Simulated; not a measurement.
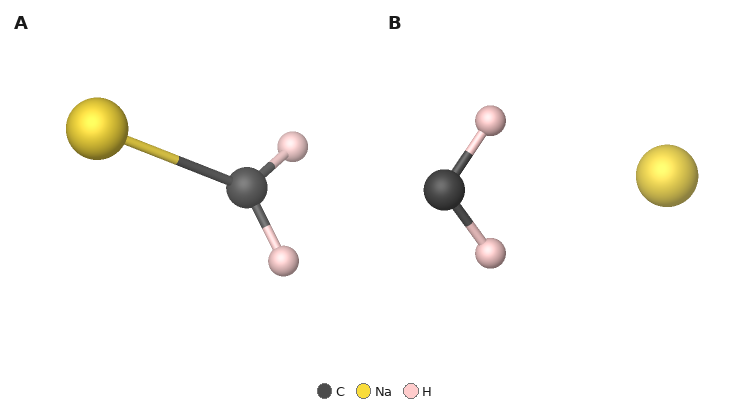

2 stationary structures of one formula. Charge +1, singlet. Geometries: PBE-D4/def2-SVP. Electronic energies: PBE-D4/def2-SVP, without zero-point energy. No frequency run is at hand to confirm each as a minimum.

Question: Rank them by energy, lowest first.

Answer: A is lowest; B lies 1.246 eV above it.

Run times: of two timed runs behind this (inputs of 4 atoms), the shorter needed 11 s of wall time and the longer 12 s, on 2 threads of Arm Neoverse V2. The hosts were shared with other jobs. The program was a development build.
